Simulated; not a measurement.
# Band structure of PtS₂

A single layer of PtS₂ with a hexagonal cell, 2.4 Å from its lowest to its highest nuclei, with a = 3.536 Å in the plane. The plot shows bands taken from a PBEsol calculation by the program (a plane-wave cutoff of 420 eV and 12 × 12 × 1 k-points). Dots are the computed points. Zero is the top of the valence band.

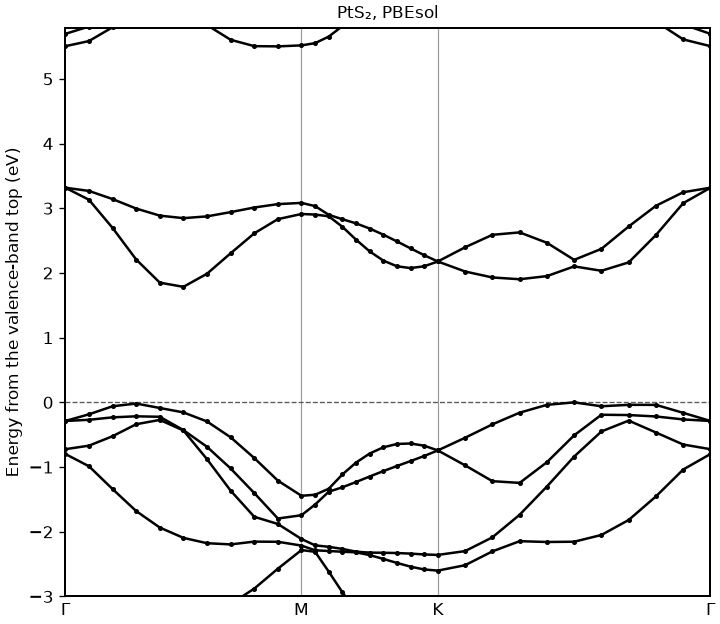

## Exercises

1. Where on the path does the valence band peak?
2. Where is the bottom of the conduction band?
3. Is the gap on this path direct, and how large is it?

## Answers

1. Between K and Γ (about 50 % of the way from K).
2. Between M and Γ (about 50 % of the way from M).
3. Indirect, 1.79 eV; the smallest vertical gap is 1.94 eV.

Gaps from PBEsol tend to fall short of measured ones, often by a third or more. Spin–orbit coupling is left out.

The run (SCF and bands, PBEsol, PtS2, 3 atoms, k-mesh 12×12×1, cutoff 420 eV) took 9.9 s on 4 threads of Arm Neoverse V1, shared host.
